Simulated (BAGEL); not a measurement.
# RASCI/6-31G(d) (density fitting with svp-jkfit, spherical functions, max holes 1, max particles 2, ras first 14, ras sizes (5, 3, 3)) run of BCl2 (SMILES Cl[B]Cl)

Aim: the energy change on altering one bond length of BCl2 at RASCI/6-31G* (density fitting with svp-jkfit, spherical functions, max holes 1, max particles 2, ras first 14, ras sizes (5, 3, 3)), from 2 runs. 

Program for the calculation: BAGEL 1.2.2.

4 further runs of the same task are left out: 4 set aside as unsound or not needed.

## (1) The structure to begin with

BCl2 has 3 atoms, charge 0, and is taken as a doublet. As SMILES, `Cl[B]Cl`. The coordinates come from a PBE0-D4/def2-TZVP relaxation.

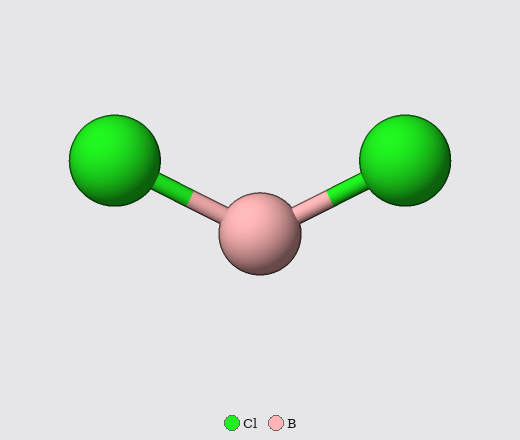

The structure, seen from a chosen angle (chlorine green, boron pink).

## (2) A single-point energy at RASCI/6-31G(d) (density fitting with svp-jkfit, spherical functions, max holes 1, max particles 2, ras first 14, ras sizes (5, 3, 3))

The input, job.json:

```json
{ "bagel" : [

{
  "title" : "molecule",
  "basis" : "6-31gs.json",
  "df_basis" : "svp-jkfit",
  "geometry" : [
    { "atom" : "Cl", "xyz" : [     0.70203326,    -2.88296618,     0.05669178 ] },
    { "atom" : "B", "xyz" : [    -0.87664395,    -0.09505322,    -0.48547064 ] },
    { "atom" : "Cl", "xyz" : [     0.15401268,     2.85556515,     0.40383447 ] }
  ]
},

{ "title" : "hf", "charge" : 1 },

{ "title" : "ras", "nstate" : 3, "active" : [[14, 15, 16, 17, 18], [19, 20, 21], [22, 23, 24]], "max_holes" : 1, "max_particles" : 2, "nspin" : 1, "thresh" : 1.0e-7 }

]}
```

The basis set 6-31G* is read from a file made from the Basis Set Exchange's data (not shown).

Started as:

```
$ BAGEL_NUM_THREADS=1 BAGEL job.json > job.out
```

Log:

```text
* using 1 threads per process

  ===============================================================
  ===============================================================

  *** Geometry ***

  { "atom" : "Cl", "xyz" : [      0.702033,     -2.882966,      0.056692 ] },
  { "atom" : "B", "xyz" : [     -0.876644,     -0.095053,     -0.485471 ] },
  { "atom" : "Cl", "xyz" : [      0.154013,      2.855565,      0.403834 ] },

  Number of auxiliary basis functions:      331

  Since a DF basis is specified, we compute 2- and 3-index integrals:
    o Being stored without compression. Storage requirement is 0.007 GB

  Number of basis functions:       50
  Number of electrons      :       39

    * METHOD: MOLECULE                             0.10

  *** RHF ***

  === Nuclear Repulsion ===
   102.3590783802

      * DIIS with orbital gradients will be used.

  === RHF iteration (6-31gs.json) ===
      0       -943.25106296          0.01669086           0.02
      1       -943.31096491          0.01034763           0.02
      2       -943.33510754          0.00145630           0.02
[... 8 lines of this table left out ...]
     11       -943.33603614          0.00000001           0.02
    * SCF iteration converged.

    * Permanent dipole moment:
           (    0.842324,     0.052611,     0.462105) a.u.

    * METHOD: HF                                   0.31

  ---------------------------
        RASCI calculation
  ---------------------------

 o Restricted Active Spaces:
   - RAS1 -> 5
   - RAS2 -> 3
   - RAS3 -> 3

 o Constructing all possible strings with up to 1 holes and 2 particles
   - alpha strings: 110
   - beta strings: 81

 o Constructing alpha and beta displacement lists
   - alpha lists: 2650
   - beta lists: 1716
 o Constructing pairs of allowed string spaces
   - size of restricted space: 1326

[... 179 lines left out ...]
     17  0 *    -943.65606570     6.91e-08      0.01
     17  1 *    -943.56108353     4.07e-08      0.00
     17  2      -943.39744081     1.34e-06      0.00
                 * taskaa                                      0.00
                 * taskbb                                      0.00
                 * taskab                                      0.01

     18  0 *    -943.65606570     6.83e-08      0.01
     18  1 *    -943.56108353     4.07e-08      0.00
     18  2      -943.39744081     3.66e-07      0.00
                 * taskaa                                      0.00
                 * taskbb                                      0.00
                 * taskab                                      0.00

     19  0 *    -943.65606570     6.83e-08      0.01
     19  1 *    -943.56108353     4.07e-08      0.00
     19  2      -943.39744081     1.41e-07      0.00
                 * taskaa                                      0.00
                 * taskbb                                      0.00
                 * taskab                                      0.01

     20  0 *    -943.65606570     6.83e-08      0.01
     20  1 *    -943.56108353     4.07e-08      0.00
     20  2 *    -943.39744081     4.51e-08      0.00

     * ci vector   0, <S^2> = 0.7500, E =     -943.65606570
       22222-2a.-...     0.9731419498
       222a2-22.-...    -0.1242170327
       a2222-22.-...    -0.0823494570
       2a222-2a.-.b.     0.0783020015
       2b222-2a.-.a.    -0.0765697565
       22a22-2ab-...     0.0701420638

     * ci vector   1, <S^2> = 0.7500, E =     -943.56108353
       22222-2.a-...    -0.9771287817
       22a22-2.2-...    -0.0958195388
       222a2-2ba-...     0.0785253452
       2a222-2.a-.b.    -0.0704013604
       a2222-2.a-b..    -0.0687228372
       2b222-2.a-.a.     0.0508564490

     * ci vector   2, <S^2> = 0.7500, E =     -943.39744081
       22222-a2.-...     0.8751194863
       22222-a.2-...    -0.2594865055
       22222-ab.-a..    -0.1396639908
       22222-aa.-b..    -0.1366457634
       22b22-a2a-...    -0.1269740219
       2a222-a2.-.b.     0.1267861990
       2b222-a2.-.a.    -0.1223532437
       22a22-a2b-...     0.1221047662
       222a2-2b.-.a.    -0.1041516532
       222a2-2a.-.b.    -0.0908542068
       22222-2..-.a.    -0.0713500670
       2222b-2aa-...    -0.0646110482
       22222-a..-.2.    -0.0521347867
       222b2-aa2-...     0.0502639389

    * METHOD: RAS                                  0.38

  ===============================================================
```

Wall time 1 s (1 thread of Intel Xeon Platinum 8375C at 2.90GHz (Ice Lake), shared host).

The roots found:

| excited state | energy (eV) |
| --- | --- |
| 1 | 2.585 |
| 2 | 7.038 |

## (3) The distorted shape at the same level

job.json: that of step 2 with these lines changed.

```diff
@@ -7,3 +7,3 @@
   "geometry" : [
-    { "atom" : "Cl", "xyz" : [     0.70203326,    -2.88296618,     0.05669178 ] },
+    { "atom" : "Cl", "xyz" : [     0.54420333,    -2.60424102,     0.00248877 ] },
     { "atom" : "B", "xyz" : [    -0.87664395,    -0.09505322,    -0.48547064 ] },
```

The basis set 6-31G* is read from a file made from the Basis Set Exchange's data (not shown).

Started as:

```
$ BAGEL_NUM_THREADS=1 BAGEL job.json > job.out
```

Log:

```text
* using 1 threads per process

  ===============================================================
  ===============================================================

  *** Geometry ***

  { "atom" : "Cl", "xyz" : [      0.544203,     -2.604241,      0.002489 ] },
  { "atom" : "B", "xyz" : [     -0.876644,     -0.095053,     -0.485471 ] },
  { "atom" : "Cl", "xyz" : [      0.154013,      2.855565,      0.403834 ] },

  Number of auxiliary basis functions:      331

  Since a DF basis is specified, we compute 2- and 3-index integrals:
    o Being stored without compression. Storage requirement is 0.007 GB

  Number of basis functions:       50
  Number of electrons      :       39

    * METHOD: MOLECULE                             0.10

  *** RHF ***

  === Nuclear Repulsion ===
   107.8785212274

      * DIIS with orbital gradients will be used.

  === RHF iteration (6-31gs.json) ===
      0       -943.26221706          0.01562832           0.02
      1       -943.31618591          0.00894929           0.02
      2       -943.33348007          0.00144710           0.02
[... 10 lines of this table left out ...]
     13       -943.33431421          0.00000000           0.02
    * SCF iteration converged.

    * Permanent dipole moment:
           (    0.704209,     0.460785,     0.433105) a.u.

    * METHOD: HF                                   0.31

  ---------------------------
        RASCI calculation
  ---------------------------

 o Restricted Active Spaces:
   - RAS1 -> 5
   - RAS2 -> 3
   - RAS3 -> 3

 o Constructing all possible strings with up to 1 holes and 2 particles
   - alpha strings: 110
   - beta strings: 81

 o Constructing alpha and beta displacement lists
   - alpha lists: 2650
   - beta lists: 1716
 o Constructing pairs of allowed string spaces
   - size of restricted space: 1326

[... 143 lines left out ...]
     11  0 *    -943.63369335     2.02e-08      0.01
     11  1 *    -943.53908775     8.02e-08      0.00
     11  2      -943.36134439     1.34e-06      0.00
                 * taskaa                                      0.00
                 * taskbb                                      0.00
                 * taskab                                      0.00

     12  0 *    -943.63369335     1.99e-08      0.01
     12  1 *    -943.53908775     8.02e-08      0.00
     12  2      -943.36134439     4.57e-07      0.00
                 * taskaa                                      0.00
                 * taskbb                                      0.00
                 * taskab                                      0.00

     13  0 *    -943.63369335     1.96e-08      0.01
     13  1 *    -943.53908775     8.02e-08      0.00
     13  2      -943.36134439     1.83e-07      0.00
                 * taskaa                                      0.00
                 * taskbb                                      0.00
                 * taskab                                      0.01

     14  0 *    -943.63369335     1.90e-08      0.01
     14  1 *    -943.53908775     8.02e-08      0.00
     14  2 *    -943.36134439     5.89e-08      0.00

     * ci vector   0, <S^2> = 0.7500, E =     -943.63369335
       22222-2a.-...    -0.9746295551
       222a2-22.-...     0.1298021136
       22a22-2ab-...    -0.0712109694
       a2222-22.-...    -0.0610843718
       2a222-2a.-.b.    -0.0535150856
       2b222-2a.-.a.     0.0515975618

     * ci vector   1, <S^2> = 0.7500, E =     -943.53908775
       22222-2.a-...    -0.9800218516
       22a22-2.2-...    -0.0866669893
       222a2-2ba-...     0.0751600553
       2a222-2.a-b..     0.0514059785

     * ci vector   2, <S^2> = 0.7500, E =     -943.36134439
       22222-a2.-...     0.8590585251
       22222-a.2-...    -0.2464233618
       22222-2..-a..     0.2318939425
       22222-ab.-a..    -0.1397106826
       22222-aa.-b..    -0.1197647429
       22b22-a2a-...    -0.1180640086
       22a22-a2b-...     0.1148152277
       2a222-a2.-b..    -0.0848655242
       2b222-a2.-a..     0.0840265932
       2a222-a2.-.b.     0.0801550190
       2b222-a2.-.a.    -0.0750453835
       2222b-2aa-...     0.0643823108
       222a2-2b.-.a.    -0.0581828999
       222a2-2b.-a..     0.0569198751
       222a2-2a.-.b.    -0.0523453856
       22222-2..-.a.    -0.0510097896

    * METHOD: RAS                                  0.28

  ===============================================================
```

Run time: 0.93 s. Hardware: 1 thread of Intel Xeon Platinum 8375C at 2.90GHz (Ice Lake), shared host.

The roots found:

| excited state | energy (eV) |
| --- | --- |
| 1 | 2.574 |
| 2 | 7.411 |

## (4) Results

Level: RASCI/6-31G* (density fitting with svp-jkfit, spherical functions, max holes 1, max particles 2, ras first 14, ras sizes (5, 3, 3)).

```
                                                          quantity          value
                      first shape: energy of the lowest of 3 roots  -943.65607 Eh
                             first shape: lowest excitation energy        2.58 eV
                  distorted shape: energy of the lowest of 3 roots  -943.63369 Eh
                         distorted shape: lowest excitation energy        2.57 eV
energy change with the Cl1–B2 bond shortened from 1.720 to 1.548 Å       0.609 eV
```

What this shows: With the Cl1–B2 bond shortened from 1.720 to 1.548 Å the energy rises by 0.61 eV (14.0 kcal/mol). The first shape isn't relaxed at this level, so the change isn't measured from a minimum.
